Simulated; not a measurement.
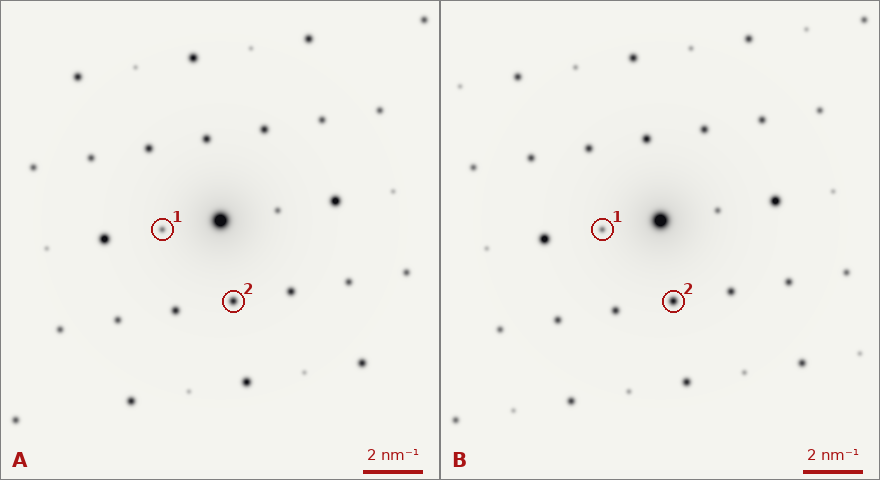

Kinematic electron diffraction patterns (300 kV, B = 0.5 Å², same scale) along [1-10] of the run's own cell, for the start and the end of one relaxation of ZrSbCl3 with the program, DFT, PAW plane waves, r2scan. k mesh 6×6×6. The start is a generated model structure, and the relaxation ends in the nearest stationary point of its symmetry, not necessarily the ground state. Spot 1 is 0 0 -1 and spot 2 is 1 1 0 in both.

Start structure:

```yaml
crystal:
  lattice:
    - [3.57330, 3.57755, 0.00000]
    - [3.57330, -3.57755, 0.00000]
    - [0.00000, 0.00000, -5.01596]
  atoms:
    - { symbol: Sb, position: [0.00000, 0.00000, 0.00000] }
    - { symbol: Cl, position: [0.48200, 0.03800, 0.50000] }
    - { symbol: Cl, position: [0.96200, 0.51800, 0.50000] }
    - { symbol: Cl, position: [0.48000, 0.52000, 0.00000] }
    - { symbol: Zr, position: [0.46900, 0.53100, 0.50000] }
```

Which pattern belongs to the start structure, and which to the relaxed one?

A is the start: its cell gives d(1) = 5.016 Å, d(2) = 3.573 Å and an angle of 90.0°. The spot positions hardly differ, so the intensities decide: those computed from the start structure match A, and B is the relaxed structure.

Name reflections whose intensity changes strongly on relaxation.

2 2 0 goes from 49 to 29 % of the strongest spot.

Summarise the relaxation behind the change.

The cell was held fixed; with the mean shift removed, the atoms moved by up to 0.79 Å relative to the cell; the space group stayed Amm2 (No. 38); the free energy fell by 160 meV an atom.

The run behind this (5 atoms in its input) took 2.4 min on 2 threads (processor not recorded). Command: `dft run input.yaml --threads 2 --pin off --max-ram 2560MiB --backend cpu --events-out ev --progress --plain --runs-dir out`. The program was a development build.
